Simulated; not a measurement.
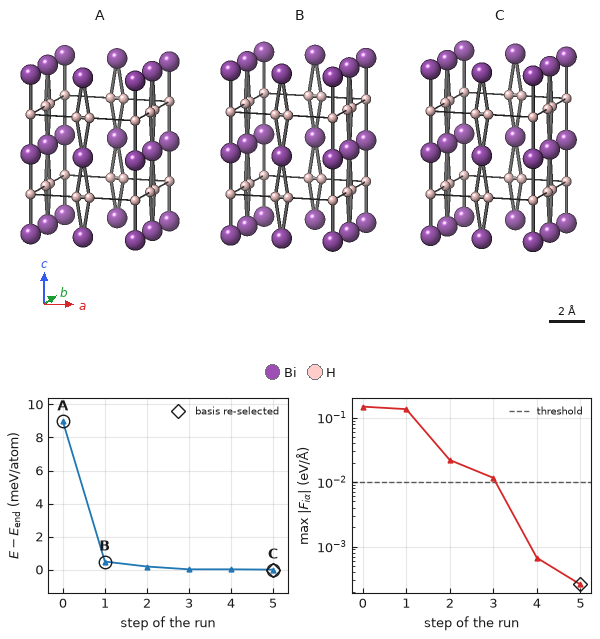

Frames of a relaxation of crystalline Bi$_{3}$H$_{5}$ (a generated structure, set up in P4/mmm), marked on the history of the run. A ball-and-stick model of the cell of the calculation, seen slightly off an axis.

These are results of DFT PBE, scalar-relativistic, plane waves, PAW, not measurements.

Input
```yaml
crystal:
  lattice:
    - [6.4417894811, 0.0, 0.0]
    - [0.0, 6.4417894811, 0.0]
    - [0.0, 0.0, 4.7508333912]
  atoms:
    - { symbol: Bi, position: [0.5, 0.0, 0.5] }
    - { symbol: Bi, position: [0.0, 0.5, 0.5] }
    - { symbol: Bi, position: [0.0, 0.0, 0.5] }
    - { symbol: H, position: [0.4381326336, 0.0, 0.0] }
    - { symbol: H, position: [0.5618673664, 0.0, 0.0] }
    - { symbol: H, position: [0.0, 0.5618673664, 0.0] }
    - { symbol: H, position: [0.0, 0.4381326336, 0.0] }
    - { symbol: H, position: [0.0, 0.0, 0.0] }
basis:
  ecutwfc: 420
kpoints:
  mp_grid: { grid: [6, 6, 8] }
hamiltonian:
  xc: pbe
scf:
  occupations: { method: gaussian, width: 0.1 }
output:
  forces: true
  stress: true
  eigenvalues: true
relax:
  adjacent_minimum: "off"
  f_tol: 0.01
  max_steps: 80
  cell: { stress_tol: 0.05 }
```

Command:
```bash
dft run input.yaml --threads 1 --pin off --max-ram 2560MiB --backend cpu --events-out ev --progress --plain --runs-dir out
```

### Describe the path.

The atoms keep their places relative to the cell (all moves are under 0.005 Å). The drawn cell changes at constant volume: a = b 6.442 → 6.309 Å (−2.1 %), c 4.751 → 4.951 Å (+4.2 %). Near-neighbour distances that change, for instance: Bi3–H8 2.375 → 2.475 Å, Bi1–H4 2.409 → 2.506 Å, H4–H5 0.797 → 0.784 Å. The space group stays P4/mmm (No. 123). After 4 accepted moves (5 points after the start) the energy has fallen by 9.0 meV per atom. Largest force component: 0.15 eV/Å at the start, 0.00026 eV/Å at the end. The pressure goes from 0.06 to 0.00 GPa. The SCF was repeated once at an unchanged geometry on a basis and grid sized afresh for the cell, which shifted the energy by less than 0.05 meV per atom at most. Cost: 78 s on 1 thread of Intel(R) Xeon(R) CPU @ 2.60GHz (Ice Lake), with other jobs on the host, peak memory 0.63 GiB. Energy changes below include the shifts from bases selected anew. From step 0 to 1: volume −1.6 %, energy −8.5 meV per atom. From step 1 to 5: volume +1.6 %, energy −0.5 meV per atom.

```csv
step,"E − E(0), meV/atom","largest force component, eV/Å","pressure, GPa","volume, Å³/atom",note
0,0.00,0.1482,0.06,24.643,
1,-8.48,0.1355,0.29,24.242,
2,-8.78,0.0220,-0.16,24.817,
3,-8.95,0.0116,0.01,24.628,
4,-8.95,0.0007,0.00,24.631,
5,-8.97,0.0003,0.00,24.631,"same geometry, new basis"
```

Limits of the set-up: without a dispersion correction the spacing of layers or molecules that only dispersion holds together is unreliable.
